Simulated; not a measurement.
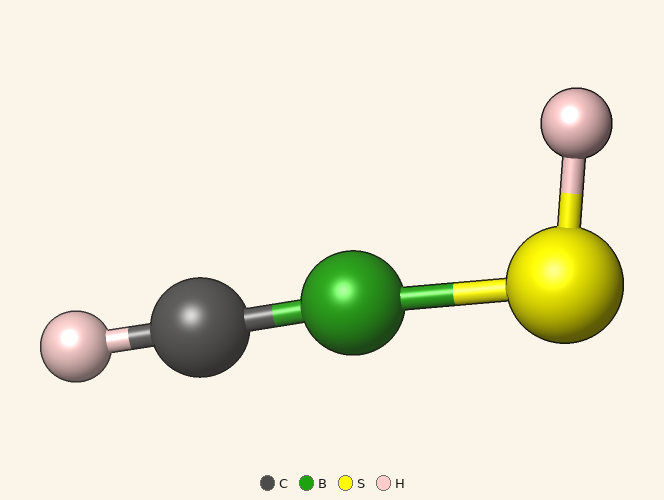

The species has charge −1 and is a spin singlet. The computed structure is the end point of a PBE0-D4/def2-TZVPD optimisation. No frequency run is at hand to confirm it as a minimum. Level of theory: RHF-CCSD(T), frozen core/def2-TZVPPD.

Question: Estimate the T1 diagnostic.

Answer: 0.015.

Cost: the CCSD(T)/def2-TZVPPD run behind this (5 atoms in its input) took 11 s (wall time) on 2 threads of Arm Neoverse V2. The host was shared, so the time is rough. The program was a development build.
